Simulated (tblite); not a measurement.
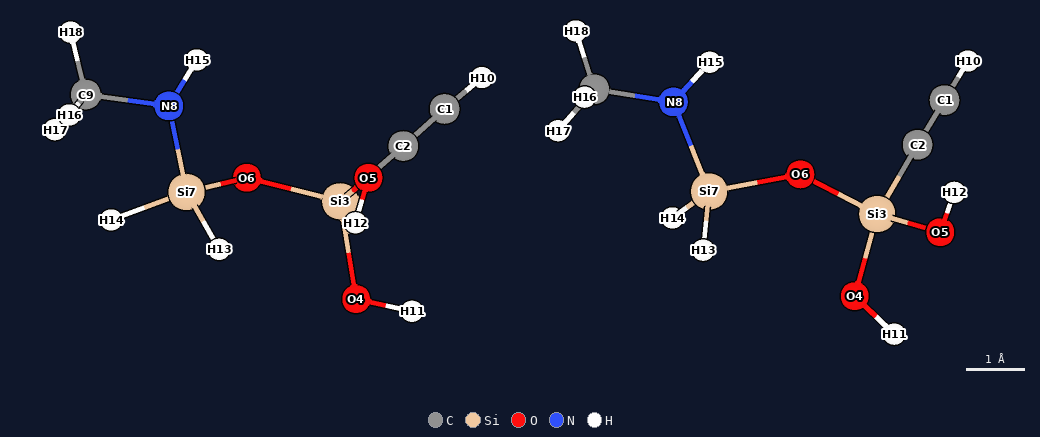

Two geometries of C3H9NO3Si2, drawn at one scale. One is the start of a relaxation, the other its converged end. Style: ball-and-stick. Shown at a tilt.

All numbers below come from GFN2-xTB geometry optimisation, gas phase (tblite). 

### Which one is relaxed?

The right one is the relaxed one. After 168 geometry steps the energy has fallen by 31.8 kcal/mol. The largest move after the best rigid fit is that of H12, 1.47 Å. By element the largest moves are H 1.47 Å, O 1.31 Å, N 0.56 Å, Si 0.45 Å, C 0.39 Å. Among the contacts that change: Si3–O4 1.738 → 1.619 Å, Si3–O5 1.715 → 1.630 Å, Si7–N8 1.788 → 1.711 Å, O6–Si7 1.699 → 1.623 Å. Bond angles that change, for instance: Si3–O6–Si7 114.9° → 141.0°, Si7–N8–C9 108.7° → 122.6°, Si3–O5–H12 106.9° → 119.4°. Among other motions, groups turn about Si3–O5 by about 135°, O6–Si7 by about 95°, Si3–O6 by about 80°.

The GFN2-xTB geometry optimisation behind this (18 atoms in its input) took 1.6 s (wall time) on one thread of Arm Neoverse V1, with a peak memory of 0.18 GiB. The host was shared with other jobs.
